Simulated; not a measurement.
# Ni on the Al site in AlN: how the atoms around it move

Ni on the Al site in AlN, a crystal with space group F4̄3m: neutral, in a supercell of 54 atoms whose total spin moment was set to 1 μB. The atoms were relaxed with r²SCAN.

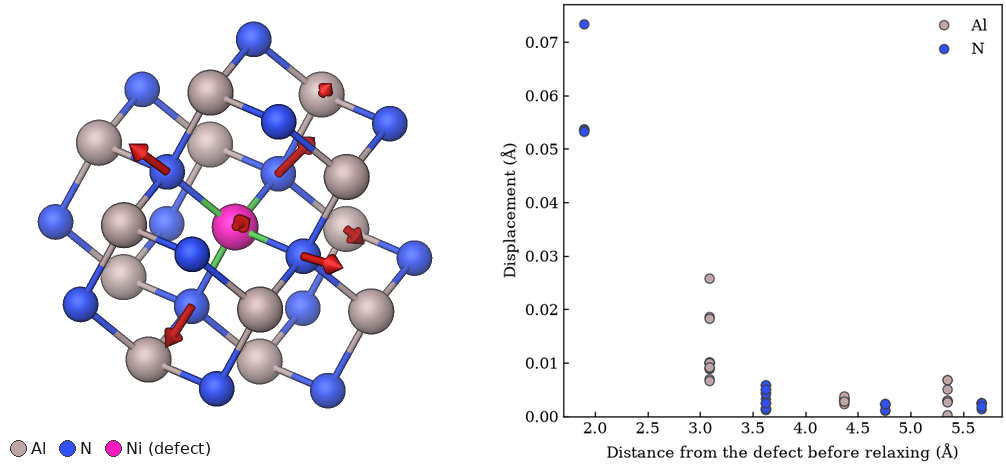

Left: the surroundings of the defect before relaxing, with arrows 20 times as long as the displacements. Right: how far each other atom moves.

The nearest neighbours of the Ni atom are four N. Their distance from it grows from 1.89 to 1.95 Å on average. The largest displacement of another atom is 0.07 Å; beyond 4.6 Å, half the shortest distance between a defect and its periodic image, no atom moves by more than 0.01 Å.

Cost of the run (relaxation of atoms, r2SCAN, spin-polarised, Al26NiN27, 54 atoms, k-mesh 1×1×1, cutoff 500 eV): 2.6 min of wall time on 4 threads of Arm Neoverse V2, shared host.
